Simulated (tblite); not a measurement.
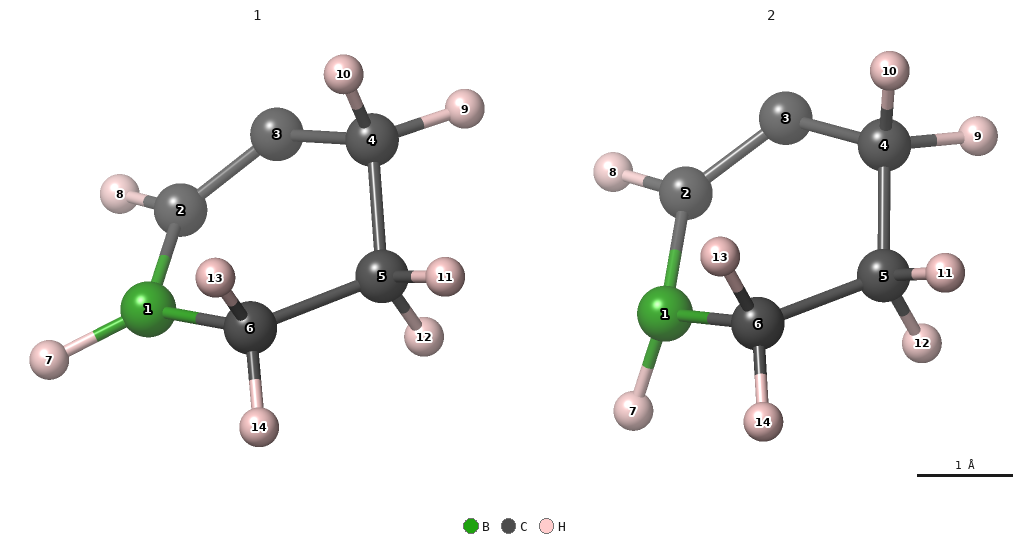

Two geometries of C$_{5}$H$_{8}$B (multiplicity 2), drawn at one scale. One is the start of a relaxation, the other its converged end. Style: ball-and-stick. Shown from a free direction.

Method: tblite, GFN2-xTB geometry optimisation, gas phase. 

Q: Which geometry has the lower energy?

A: Structure 1 is the relaxed one. The largest move after the best rigid fit is that of H7, 1.04 Å. Largest moves by element: H 1.04 Å, C 0.27 Å, B 0.06 Å. Some distances before and after: C4–C5 1.489 → 1.542 Å, C4–H9 1.130 → 1.094 Å, C5–C6 1.498 → 1.530 Å, C2–H8 1.105 → 1.082 Å. Bond angles that change, for instance: C2–C3–C4 119.5° → 130.2°, B1–C6–C5 105.2° → 113.7°, B1–C2–C3 124.2° → 116.3°. Over 69 geometry steps the energy falls by 63.2 kJ/mol.

Cost: the GFN2-xTB geometry optimisation behind this (14 atoms in its input) took 0.96 s (wall time) on one thread of AMD EPYC, with a peak memory of 0.18 GiB. The host was shared with other jobs, which can slow a run.
